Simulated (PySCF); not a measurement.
## Electronic structure of C5H7OP in real space

Input

```
{"job": {"kind": "uv", "xc": "wB97X-D", "basis": "def2-SVPD", "nstates": 8, "ntriplets": 3}, "charge": 0, "multiplicity": 1}
C     -1.413309     2.484713     0.724188
C     -0.965989     1.471740     0.259666
P     -0.299823     0.020963    -0.526649
C     -1.338337    -1.327865     0.150506
O     -0.271401     0.082024    -1.990058
C      1.322814    -0.146930     0.265226
C      2.387349    -0.307243    -0.500352
H     -1.809406     3.363184     1.146138
H     -1.320425    -1.344914     1.235937
H     -2.357669    -1.178064    -0.201688
H     -0.963744    -2.269713    -0.247639
H      1.370279    -0.100978     1.343334
H      2.272775    -0.335947    -1.572982
H      3.386209    -0.411445    -0.107792
```

Command:

```sh
OMP_NUM_THREADS=1 python probes_run.py task.json out
```

Geometry: GFN2-xTB.

The calculation used wB97X-D/def2-SVPD, SCF density, gas phase in PySCF 2.14.0.

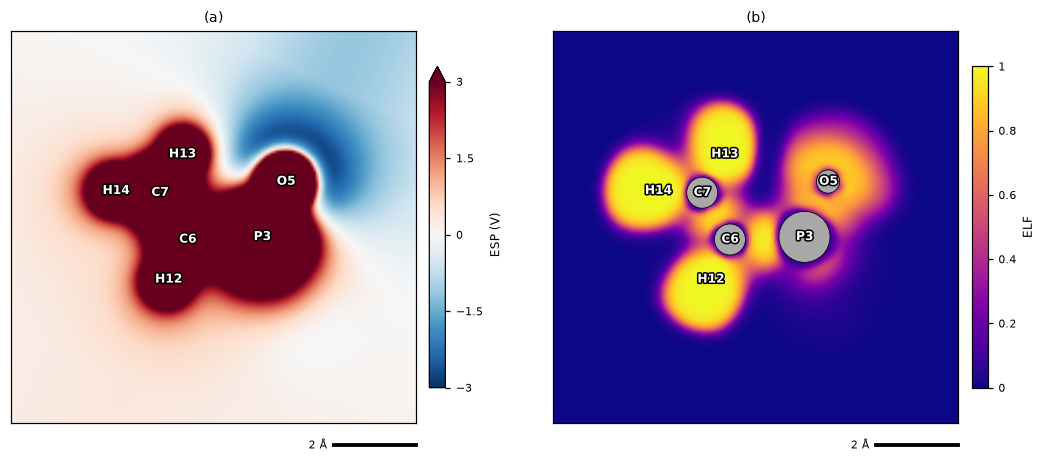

Figure 1. (a) molecular electrostatic potential; (b) electron localisation function on the plane of atoms P3, C6 and C7. Grey discs cover the atomic cores in the ELF map.

What does the map show?

- Atoms in the plane: P, O, C and H.
- P–O (1.46 Å): the ELF peaks at about 0.85 between the atoms, as expected for a polar covalent bond.
- C–H (1.08 Å): the ELF climbs to about 1 towards the hydrogen, as it does in any bond to H: a covalent bond by its length.
- C–C (1.32 Å): the ELF peaks at about 0.90 between the atoms; a multiple bond.
- C–P (1.81 Å): the ELF peaks at about 0.95 between the atoms (localised, covalent bonding).
- The ELF also peaks beside O5, away from the bonds: lone-pair regions.
- In this plane, outside the dense part of the molecule, the potential is most negative (−2.7 V) near O5.

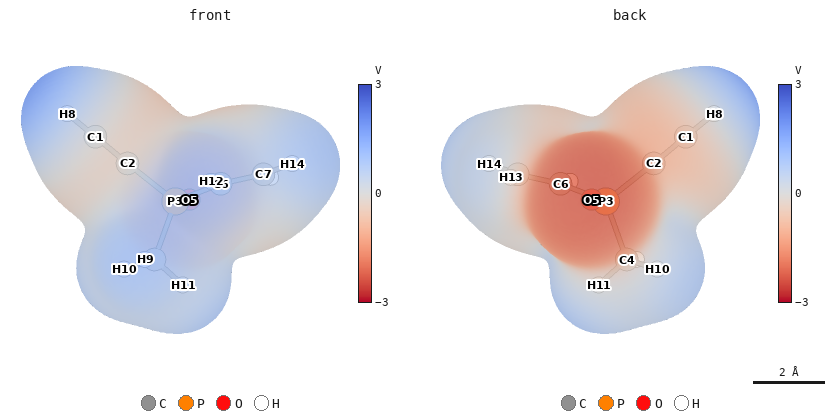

Figure 2. The molecular electrostatic potential painted on the density surface at 0.001 e/bohr³, seen from the front and from behind; the colour scale runs from red (negative) to blue (positive).

Where is the surface potential most negative and most positive?

The most negative region (about −2.1 V) lies over O5, the most positive (about +1.5 V) over H8. O5 is a likely acceptor of a hydrogen bond.

How polar is the molecule by this calculation?

Its dipole moment is 4.07 D.

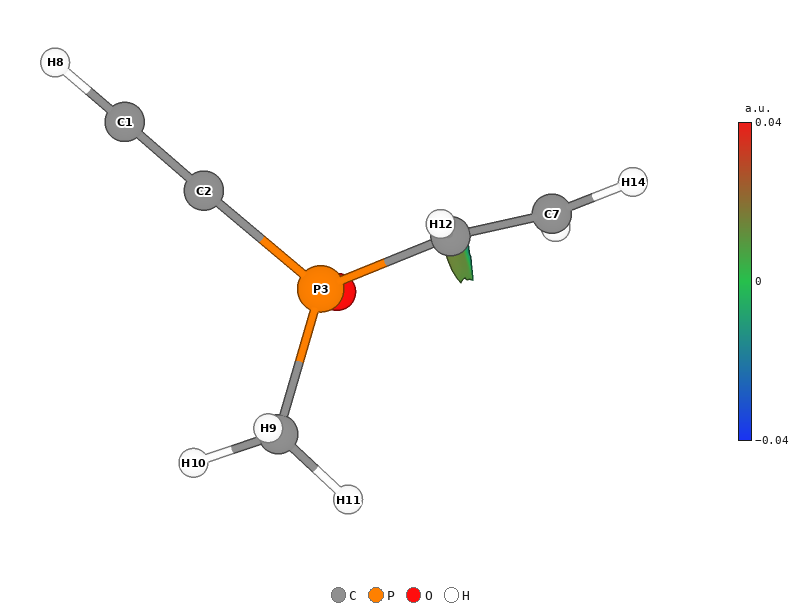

Figure 3. Non-covalent interaction (NCI) plot: the surface where the reduced density gradient is 0.5, for densities under 0.05 a.u., coloured by sign(λ₂)ρ; seen across its widest extent.

What holds or crowds the atoms apart from the covalent bonds?

Near H13, O5 and C7: mostly steric crowding (olive to red).

Timing: the TDDFT wB97X-D/def2-SVPD run behind this (14 atoms in its input) took 41 s (wall time) on one thread of Arm Neoverse V1, with a peak memory of 0.9 GiB. The host was shared with other jobs, which can slow a run.
